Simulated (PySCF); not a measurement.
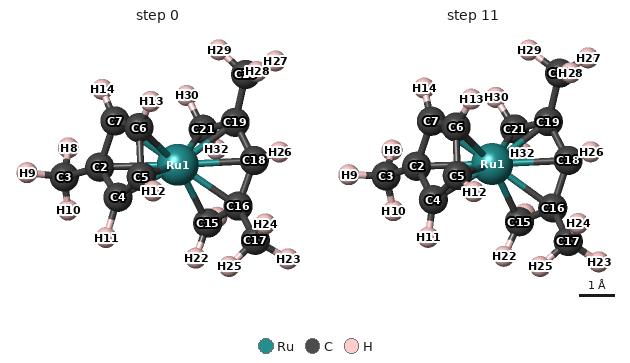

The structure of C13H18Ru before (left) and after (right) a relaxation, at one scale.

Style: ball-and-stick. Shown at a tilt.

The start comes from GFN2-xTB. Its atoms were then displaced at random by about 0.03 Å.

Theory: PySCF, PBE0-D3(BJ)/def2-SVP geometry optimisation, gas phase. 

What changed between the two?

After 11 geometry steps the energy has fallen by 43.5 kcal/mol. The largest move after the best rigid fit is that of an H atom, 0.30 Å. Largest moves by element: H 0.30 Å, C 0.20 Å, Ru 0.03 Å. Among the contacts that change: C–H 1.200 → 1.090 Å, C–C 1.327 → 1.425 Å, C–Ru 2.232 → 2.137 Å, C–H 1.007 → 1.089 Å. Among the angles between lasting bonds that change: Ru–C–H 131.8° → 123.1°, H–C–H 115.9° → 107.6°, C–C–H 117.3° → 125.1°.

Run time: the PBE0-D3(BJ)/def2-SVP geometry optimisation behind this (32 atoms in its input) took 6.3 min (wall time) on 2 threads of AMD EPYC 9R45, with a peak memory of 2.9 GiB. The host was shared with other jobs.
